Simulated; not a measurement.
**C2H6BSi (charge +1): geometry relaxation**

C2H6BSi, charge +1, SMILES C=CB[SiH2+], computed with RKS PBE-D4/def2-SVP.

The input holds or restrains some coordinates. Figures and captions count atoms from 1; the log counts them from 0 in places.

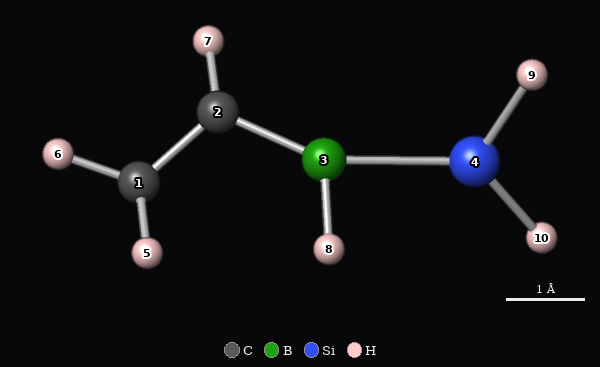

The input geometry (ball-and-stick view, seen on its broad side; atoms are numbered from 1 in the order of the input).

Input:
```yaml
crystal:
  periodic: [false, false, false]
  atoms:
    - { symbol: C, position_ang: [-1.522379, 1.381581, -0.292546] }
    - { symbol: C, position_ang: [-0.176743, 1.124749, -0.34109] }
    - { symbol: B, position_ang: [0.220789, -0.223709, 0.199406] }
    - { symbol: Si, position_ang: [1.359663, -1.814844, 0.279054] }
    - { symbol: H, position_ang: [-2.03861, 1.003662, 0.605331] }
    - { symbol: H, position_ang: [-1.880693, 2.393064, -0.557053] }
    - { symbol: H, position_ang: [0.336261, 1.521856, -1.232085] }
    - { symbol: H, position_ang: [-0.531338, -0.744301, 1.050809] }
    - { symbol: H, position_ang: [2.798448, -1.563157, 0.621656] }
    - { symbol: H, position_ang: [1.006248, -3.257024, 0.077579] }
total_charge: 1
basis:
  gaussian: { orbitals: def2-SVP }
hamiltonian:
  xc: pbe
  dispersion: d4
output:
  forces: true
relax:
  f_tol: 0.02
  max_steps: 50
  escape_saddle: false
  constraints: [{ sites: [0, 1, 2, 3] }, { sites: [1, 2, 3, 8] }]
scf:
  lower_state_search: "off"
```

Command:
```bash
dft run input.yaml --threads 1 --pin off --max-ram 2560MiB --backend cpu --events-out ev --progress --plain --runs-dir out
```

Output:
```
The last accepted step is kept in [file] (removed where the run ends without a failure and the disk answers)
Engine: dft, aarch64-unknown-linux-gnu
Functional definition: PBE
  parameter kappa = 0.804
  parameter beta = 0.06672455060314922
  exchange = pbe_x(kappa = kappa, mu = beta*pi^2/3)
  correlation = pbe_c(beta = beta)
these checks for a lower state are left out or cut short: stability, starts, cluster_reference, orbital_swaps, neighbouring_geometries, increment
1014 factors; their error is unknown
mean field evaluation 1: about -10687.6051 eV, gradient 6.8e1 eV
mean field evaluation 2: about -10457.6383 eV, gradient 2.0e2 eV
mean field evaluation 4: about -10698.3259 eV, gradient 3.1e1 eV
mean field evaluation 8: about -10701.9217 eV, gradient 3.8e-1 eV
mean field evaluation 16: about -10701.8580 eV, gradient 6.6e-5 eV
mean field -10701.85797192 eV, -393.2860264883 hartree, gradient 5.2e-6 eV, S^2 0.000000; 0 other end points of the search recorded, 0 dependent functions left out
the calculation of the forces begins
reference -10701.85800939 eV, -393.2860278653 hartree; 18, 18 occupied and 72, 72 virtual orbitals, 1014 factors
relax step   1: F+E_penalty+E_count = -10702.01513898 eV  Δ(F+E_penalty+E_count) = +0.000e0 eV  max|allowed force component| = 1.228e0 eV/Å  Δτ_max = 0.0000 Å  (19 SCF iters, accepted)
these checks for a lower state are left out or cut short: stability, starts, cluster_reference, orbital_swaps, neighbouring_geometries, increment
1014 factors; their error is unknown
mean field -10702.24561819 eV, -393.3002722259 hartree, gradient 1.5e-6 eV, S^2 0.000000; 0 other end points of the search recorded, 0 dependent functions left out
the calculation of the forces begins
reference -10702.24565580 eV, -393.3002736081 hartree; 18, 18 occupied and 72, 72 virtual orbitals, 1014 factors
relax step   2: F+E_penalty+E_count = -10702.40252569 eV  Δ(F+E_penalty+E_count) = -3.874e-1 eV  max|allowed force component| = 8.716e-1 eV/Å  Δτ_max = 0.1950 Å  (20 SCF iters, accepted)
these checks for a lower state are left out or cut short: stability, starts, cluster_reference, orbital_swaps, neighbouring_geometries, increment
1014 factors; their error is unknown
mean field evaluation 32: about -10702.4482 eV, gradient 2.4e-1 eV
mean field -10702.44844012 eV, -393.3077257942 hartree, gradient 1.8e-6 eV, S^2 0.000000; 0 other end points of the search recorded, 0 dependent functions left out
the calculation of the forces begins
reference -10702.44847782 eV, -393.3077271799 hartree; 18, 18 occupied and 72, 72 virtual orbitals, 1014 factors
relax step   3: F+E_penalty+E_count = -10702.60523297 eV  Δ(F+E_penalty+E_count) = -2.027e-1 eV  max|allowed force component| = 8.025e-1 eV/Å  Δτ_max = 0.1988 Å  (19 SCF iters, accepted)
these checks for a lower state are left out or cut short: stability, starts, cluster_reference, orbital_swaps, neighbouring_geometries, increment
1014 factors; their error is unknown
mean field -10702.50719445 eV, -393.3098849762 hartree, gradient 2.4e-6 eV, S^2 0.000000; 0 other end points of the search recorded, 0 dependent functions left out
the calculation of the forces begins
reference -10702.50723211 eV, -393.3098863599 hartree; 18, 18 occupied and 72, 72 virtual orbitals, 1014 factors
relax step   4: F+E_penalty+E_count = -10702.66396096 eV  Δ(F+E_penalty+E_count) = -5.873e-2 eV  max|allowed force component| = 2.026e-1 eV/Å  Δτ_max = 0.2000 Å  (19 SCF iters, accepted)
these checks for a lower state are left out or cut short: stability, starts, cluster_reference, orbital_swaps, neighbouring_geometries, increment
1014 factors; their error is unknown
mean field -10702.52094775 eV, -393.3103904007 hartree, gradient 1.4e-6 eV, S^2 0.000000; 0 other end points of the search recorded, 0 dependent functions left out
the calculation of the forces begins
reference -10702.52098545 eV, -393.3103917861 hartree; 18, 18 occupied and 72, 72 virtual orbitals, 1014 factors
relax step   5: F+E_penalty+E_count = -10702.67786378 eV  Δ(F+E_penalty+E_count) = -1.390e-2 eV  max|allowed force component| = 5.563e-2 eV/Å  Δτ_max = 0.0810 Å  (20 SCF iters, accepted)
these checks for a lower state are left out or cut short: stability, starts, cluster_reference, orbital_swaps, neighbouring_geometries, increment
1014 factors; their error is unknown
mean field -10702.52344039 eV, -393.3104820036 hartree, gradient 1.4e-6 eV, S^2 0.000000; 0 other end points of the search recorded, 0 dependent functions left out
the calculation of the forces begins
reference -10702.52347814 eV, -393.3104833908 hartree; 18, 18 occupied and 72, 72 virtual orbitals, 1014 factors
relax step   6: F+E_penalty+E_count = -10702.68030950 eV  Δ(F+E_penalty+E_count) = -2.446e-3 eV  max|allowed force component| = 3.359e-2 eV/Å  Δτ_max = 0.0686 Å  (21 SCF iters, accepted)
these checks for a lower state are left out or cut short: stability, starts, cluster_reference, orbital_swaps, neighbouring_geometries, increment
1014 factors; their error is unknown
mean field evaluation 64: about -10702.5240 eV, gradient 1.5e-6 eV
mean field -10702.52395555 eV, -393.3105009352 hartree, gradient 1.5e-6 eV, S^2 0.000000; 0 other end points of the search recorded, 0 dependent functions left out
the calculation of the forces begins
reference -10702.52399333 eV, -393.3105023235 hartree; 18, 18 occupied and 72, 72 virtual orbitals, 1014 factors
relax step   7: F+E_penalty+E_count = -10702.68080900 eV  Δ(F+E_penalty+E_count) = -4.995e-4 eV  max|allowed force component| = 1.497e-2 eV/Å  Δτ_max = 0.0197 Å  (22 SCF iters, accepted)
```

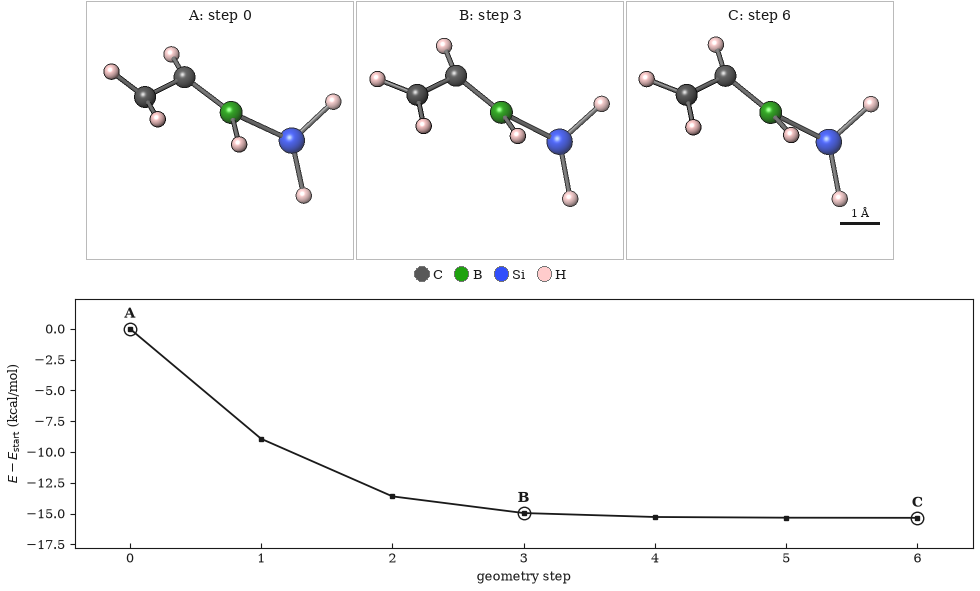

Frames of the restrained relaxation (ball-and-stick view, seen at a tilt) above the curves, on which the letters mark them (the first geometry is step 0 here and step 1 in the log).

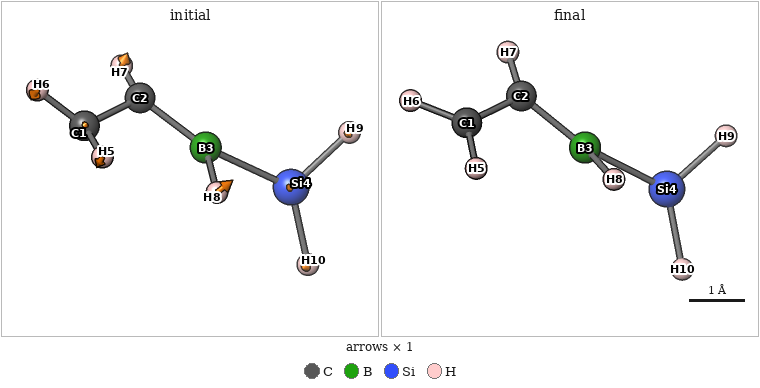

Before (left) and after (right) the restrained relaxation, at one scale (ball-and-stick view, seen at a tilt). The orange arrows give the displacements, at true length. The atom that moves furthest after the best rigid fit is H8 (0.39 Å). By element the largest moves are H 0.39 Å, Si 0.13 Å, C 0.10 Å, B 0.03 Å. Among the contacts that change: B3–H8 1.250 → 1.270 Å, Si4–H10 1.498 → 1.493 Å. Among the angles that change: C2–C1–H5 115.1° → 122.2°, B3–Si4–H10 129.7° → 124.0°, H5–C1–H6 110.9° → 116.3°. Over 6 geometry steps the energy falls by 15.4 kcal/mol. The largest force component goes from 1.2 to 0.015 eV/Å. (Atoms are counted from 1 in the order of the input.)

```
Total energy: -10702.68084678 eV, -393.3162665815 hartree
Atom 0 at    -1.522379     1.381581    -0.292546 Å, force     0.085477     0.194667     0.286267 eV/Å
Atom 1 at    -0.176743     1.124749    -0.341090 Å, force    -0.111505    -0.545037    -0.594955 eV/Å
Atom 2 at     0.220789    -0.223709     0.199406 Å, force     0.021063    -0.116868     0.559151 eV/Å
Atom 3 at     1.359663    -1.814844     0.279054 Å, force     0.011021     0.703361    -0.639542 eV/Å
Atom 4 at    -2.203068     0.825694     0.375477 Å, force     0.006546     0.004459     0.002914 eV/Å
Atom 5 at    -1.988501     2.144192    -0.940761 Å, force    -0.003585     0.009848    -0.007299 eV/Å
Atom 6 at     0.444183     1.680864    -1.065644 Å, force    -0.001937     0.000292     0.010474 eV/Å
Atom 7 at    -0.237916    -0.621856     1.314994 Å, force     0.006537     0.013886    -0.009760 eV/Å
Atom 8 at     2.798448    -1.563157     0.621656 Å, force    -0.009299    -0.249638     0.388700 eV/Å
Atom 9 at     0.838934    -3.212132     0.358472 Å, force    -0.004318    -0.014968     0.004049 eV/Å
Dipole moment:     0.230223    -0.511062     0.039953 e Å
Checks for a lower state left out: stability, starts, cluster_reference, orbital_swaps, neighbouring_geometries, increment
```

Trajectory as extended XYZ (Å, eV, eV/Å), 7 frames, from step=1 to step=7:
```
10
Properties=species:S:1:pos:R:3:forces:R:3 step=1 energy=-10702.01514
C    -1.5224    1.3816   -0.2925    0.7443   1.9102   2.9011
C    -0.1767    1.1247   -0.3411   -0.2235  -1.3114  -2.0770
B     0.2208   -0.2237    0.1994   -0.5002  -0.9282   0.4619
Si    1.3597   -1.8148    0.2791    0.7281   0.7346  -1.0114
H    -2.0386    1.0037    0.6053   -0.5631  -0.5825  -0.3768
H    -1.8807    2.3931   -0.5571   -0.4870  -0.3831  -1.2277
H     0.3363    1.5219   -1.2321    0.5354   0.5557   0.3105
H    -0.5313   -0.7443    1.0508   -0.0279   0.1942   0.3965
H     2.7984   -1.5632    0.6217    0.0170  -0.3045   0.5143
H     1.0062   -3.2570    0.0776   -0.2232   0.1151   0.1084
10
Properties=species:S:1:pos:R:3:forces:R:3 step=2 energy=-10702.40253
C    -1.5224    1.3816   -0.2925    0.0778   1.6918   1.8055
C    -0.1767    1.1247   -0.3411    0.0493  -0.7772  -1.7255
B     0.2208   -0.2237    0.1994   -0.6022  -0.6870   0.5811
Si    1.3597   -1.8148    0.2791    0.5876   0.7734  -0.9633
H    -2.1128    0.9389    0.5389   -0.1624  -0.2092  -0.5254
H    -1.9531    2.3255   -0.7250    0.0185  -0.8716  -0.4269
H     0.3935    1.5996   -1.1690    0.1142   0.1828   0.4360
H    -0.5164   -0.7093    1.0945    0.0773   0.1415   0.2246
H     2.7984   -1.5632    0.6217    0.0104  -0.3175   0.4891
H     0.9729   -3.2486    0.0948   -0.1705   0.0729   0.1049
10
Properties=species:S:1:pos:R:3:forces:R:3 step=3 energy=-10702.60523
C    -1.5224    1.3816   -0.2925   -0.6393   0.8727   0.5914
C    -0.1767    1.1247   -0.3411    0.2215  -0.3464  -1.1919
B     0.2208   -0.2237    0.1994   -0.5934  -0.4350   0.6777
Si    1.3597   -1.8148    0.2791    0.3934   0.7695  -0.8826
H    -2.1890    0.8390    0.4283    0.2795   0.2130  -0.4604
H    -2.0121    2.2189   -0.8820    0.4205  -0.8025   0.2921
H     0.4374    1.6690   -1.0969   -0.1416  -0.0667   0.3620
H    -0.4765   -0.6672    1.1553    0.1445   0.0681   0.0663
H     2.7984   -1.5632    0.6217    0.0046  -0.3280   0.4555
H     0.9234   -3.2390    0.1396   -0.0896   0.0552   0.0899
10
Properties=species:S:1:pos:R:3:forces:R:3 step=4 energy=-10702.66396
C    -1.5224    1.3816   -0.2925   -0.0075   0.1763   0.4716
C    -0.1767    1.1247   -0.3411   -0.1032  -0.5491  -0.8134
B     0.2208   -0.2237    0.1994   -0.2633  -0.0518   0.7112
Si    1.3597   -1.8148    0.2791    0.0869   0.6137  -0.6533
H    -2.2146    0.8712    0.4070    0.1199   0.0275  -0.1234
H    -1.9619    2.1294   -0.9720   -0.1422   0.0387  -0.0194
H     0.3899    1.6736   -1.1119    0.2026  -0.0264   0.0614
H    -0.3355   -0.5914    1.2752    0.1069  -0.0495  -0.0261
H     2.7984   -1.5632    0.6217   -0.0029  -0.2684   0.3769
H     0.8673   -3.2306    0.2984    0.0029   0.0891   0.0146
10
Properties=species:S:1:pos:R:3:forces:R:3 step=5 energy=-10702.67786
C    -1.5224    1.3816   -0.2925    0.1356   0.1906   0.2541
C    -0.1767    1.1247   -0.3411   -0.0170  -0.5373  -0.6017
B     0.2208   -0.2237    0.1994   -0.1918  -0.1284   0.6076
Si    1.3597   -1.8148    0.2791    0.0749   0.6693  -0.6399
H    -2.2026    0.8223    0.3724   -0.0085   0.0091   0.0016
H    -1.9805    2.1475   -0.9406   -0.0534   0.0310  -0.0131
H     0.4488    1.6844   -1.0572   -0.0056   0.0388  -0.0162
H    -0.3158   -0.6139    1.2760    0.0556  -0.0286   0.0190
H     2.7984   -1.5632    0.6217   -0.0001  -0.2803   0.3863
H     0.8480   -3.2202    0.3219    0.0102   0.0359   0.0022
10
Properties=species:S:1:pos:R:3:forces:R:3 step=6 energy=-10702.68031
C    -1.5224    1.3816   -0.2925    0.0801   0.1780   0.3416
C    -0.1767    1.1247   -0.3411   -0.0967  -0.5186  -0.6441
B     0.2208   -0.2237    0.1994   -0.0397  -0.0764   0.5605
Si    1.3597   -1.8148    0.2791    0.0183   0.6747  -0.5998
H    -2.1971    0.8326    0.3874   -0.0123   0.0012  -0.0219
H    -1.9911    2.1394   -0.9446   -0.0019   0.0055  -0.0015
H     0.4370    1.6819   -1.0699    0.0336  -0.0065  -0.0039
H    -0.2547   -0.6149    1.3074    0.0202  -0.0088   0.0057
H     2.7984   -1.5632    0.6217   -0.0044  -0.2515   0.3765
H     0.8392   -3.2127    0.3712    0.0029   0.0024  -0.0133
10
Properties=species:S:1:pos:R:3:forces:R:3 step=7 energy=-10702.68081
C    -1.5224    1.3816   -0.2925    0.0855   0.1947   0.2863
C    -0.1767    1.1247   -0.3411   -0.1115  -0.5450  -0.5950
B     0.2208   -0.2237    0.1994    0.0211  -0.1169   0.5592
Si    1.3597   -1.8148    0.2791    0.0110   0.7034  -0.6395
H    -2.2031    0.8257    0.3755    0.0065   0.0045   0.0029
H    -1.9885    2.1442   -0.9408   -0.0036   0.0098  -0.0073
H     0.4442    1.6809   -1.0656   -0.0019   0.0003   0.0105
H    -0.2379   -0.6219    1.3150    0.0065   0.0139  -0.0098
H     2.7984   -1.5632    0.6217   -0.0093  -0.2496   0.3887
H     0.8389   -3.2121    0.3585   -0.0043  -0.0150   0.0040
```

Key numbers:

- outcome: converged under the restraints of the input
- total energy: −10702.6808 eV
- mean-field energy: −10702.5240 eV
- largest force (length of the vector) at the end, held atoms and coordinates included: 0.951 eV/Å
- hardware: 1 thread of Arm Neoverse V2, 24 GiB of memory available, shared host
- wall time: 11 s
- peak memory: 0.12 GiB
